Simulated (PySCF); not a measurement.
## Run report: BH$_{2}$Cl, frequency calculation

- system: BH$_{2}$Cl
- method: RKS PBE0-D4/def2-TZVP, density fitting (PySCF 2.14.0)

The geometry comes from this level: PBE0-D4/def2-TZVP.

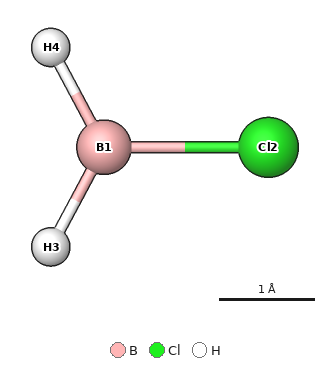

Figure 1. The structure as given in the input (ball-and-stick view, seen on its broad side; atoms are numbered from 1 in the order of the input).

Input:
```python
import json, numpy as np
from pyscf import gto, scf, dft, mp, cc
EV, BOHR = 27.211386245988, 0.529177210903
mol = gto.M(atom="""
B 0.684592 -0.246212 -0.624832
Cl 0.940566 1.352717 -1.243121
H -0.136961 -0.926737 -1.152394
H 1.340183 -0.600356 0.303165
""", basis="def2-tzvp", charge=0, spin=0, max_memory=7225, verbose=0)
def mean_field(mol, dm=None):
    mf = dft.RKS(mol, xc="pbe0").density_fit()
    mf.conv_tol = 1e-9; mf.grids.level = 4
    mf.kernel(dm0=dm)
    if not mf.converged: mf = mf.newton().run(mf.mo_coeff, mf.mo_occ)
    assert mf.converged
    return mf
def d4(mol):
    from pyscf.dispersion.dftd4 import DFTD4Dispersion
    real = gto.M(atom=[(mol.atom_pure_symbol(i), mol.atom_coord(i)) for i in range(4)], unit='B', charge=mol.charge, spin=None, basis='def2-svp', verbose=0)
    r = DFTD4Dispersion(real, xc="pbe0", atm=True).get_dispersion(grad=True); return r["energy"], r["gradient"]
def energy_and_gradient(mol, dm=None):
    mf = mean_field(mol, dm); e, g = d4(mol)
    return mf, (mf.e_tot + e) * EV, (mf.nuc_grad_method().kernel()[:4] + g) * EV / BOHR
out = {}
from pyscf.hessian import thermo
mf = mean_field(mol); n = mol.natm; h = mf.Hessian().kernel(); x0 = mol.atom_coords()
for i in range(n):
    for a in range(3):
        g = []
        for s in (1, -1):
            x = x0.copy(); x[i, a] += s * 0.005; g.append(d4(mol.set_geom_(x, unit='B', inplace=False))[1])
        h[i, :, a, :] += (g[0] - g[1]) / 0.01
for i in range(n): h[i, i] -= h[i].sum(0)  # translational sum rule: the analytic Hessian lacks the grid's response
w = thermo.harmonic_analysis(mol, h, imaginary_freq=False)['freq_wavenumber']; r = w[w > 0] * 1.239842e-4; T = [298.15, 498.15, 698.15, 898.15]
print("Vibrations: " + " ".join(f"{a:.2f}" for a in w) + f" cm⁻¹, zero-point energy {r.sum() / 2:.6f} eV")
A = [r.sum() / 2 + 8.617333e-5 * t * np.log(1 - np.exp(-r / 8.617333e-5 / t)).sum() for t in T]
out.update(energy=(mf.e_tot + d4(mol)[0]) * EV, converged=True, hessian=(h.transpose(0, 2, 1, 3).reshape(3 * n, -1) * EV / BOHR**2).round(5).tolist(), temperatures=T, free_energy=A)
out['s2'] = mf.spin_square()[0]; out['nelec'] = mol.nelec
print(f"Total energy {out['energy']:.6f} eV, <S^2> {out['s2']:.4f}")
json.dump(out, open("out.json", "w"), default=float)
```

Hardware: 4 threads of INTEL XEON PLATINUM @ 2.10GHz, 23 GiB of memory available, shared host.

Launch command:
```bash
OMP_NUM_THREADS=4 python run.py
```

Output:
```
Vibrations: 840.91 865.53 994.94 1217.47 2612.60 2726.88 cm⁻¹, zero-point energy 0.573944 eV
Total energy -13227.350732 eV, <S^2> 0.0000
```

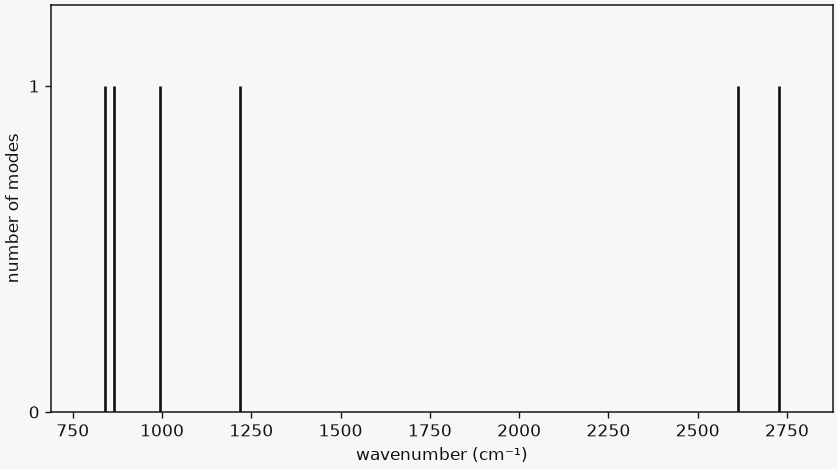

Figure 2. Harmonic vibrational wavenumbers from the force constants; neighbouring modes closer than 9 cm⁻¹ are counted in one stick. 6 modes from 841 to 2727 cm⁻¹, none imaginary.

Key numbers:

```json
{"quantity": "outcome", "value": "converged"}
{"quantity": "total energy", "value": "−13227.3507 eV"}
{"quantity": "wall time", "value": "14 s (CPU time 45 s)"}
{"quantity": "peak memory", "value": "1.1 GiB"}
```

Hardware used: 4 threads of Intel Xeon Platinum 8581C. The machine was shared with other jobs.
